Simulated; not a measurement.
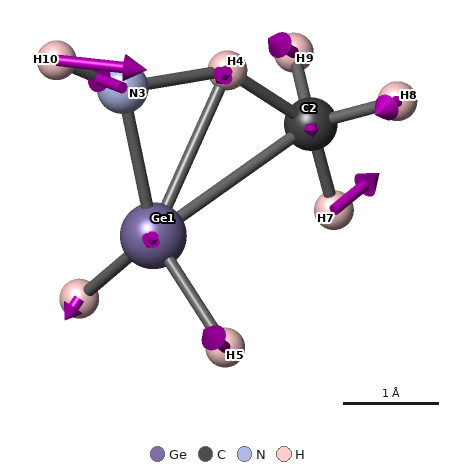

This is a constrained relaxation of CH₇GeN. The starting structure is drawn; purple arrows show the displacements, 2 times their true length. The two geometries are superimposed by the best rigid fit.

The picture is a ball-and-stick view, seen from a free direction.

The reaction that was planned forms C2–H4 and breaks Ge1–C2, N3–H4 (atoms numbered from 1 in input order).

Theory: RKS PBE0-D4/def2-SVP. (held fixed: the distance between atoms 2 (C) and 4 (H), the distance between atoms 1 (Ge) and 2 (C), the distance between atoms 3 (N) and 4 (H), counting from 1; force threshold 0.04 eV/Å; at most 150 steps)

Q: What happened in the run?

A: After 11 accepted moves (13 points after the start) the energy has fallen by 0.206 eV. Largest force component left free by the constraints: 0.83 eV/Å at the start, 0.02 eV/Å at the end. The line search rejected the trial steps at points 4, 9 of the run, counted from 0. The atom that moves furthest after the best rigid fit is an H atom (0.48 Å). By element the largest moves are H 0.48 Å, N 0.34 Å, Ge 0.10 Å, C 0.07 Å. Among the contacts that change: Ge–N 1.737 → 1.826 Å, Ge–H 1.911 → 1.895 Å, C–H 1.091 → 1.106 Å, H–N 1.010 → 1.023 Å. Bond angles that change, for instance: Ge–C–H 87.8° → 108.3°, H–C–H 94.0° → 75.9°, H–C–H 144.8° → 161.4°.

Time and hardware: the PBE0-D4/def2-SVP run behind this (10 atoms in its input) took 19 s (wall time) on 4 threads of Arm Neoverse V1. The command was `dft run in.yaml --threads 4 --pin off --events-out ev --progress --plain --max-ram 9574MiB`. The host was shared with other jobs. The program was a development build.
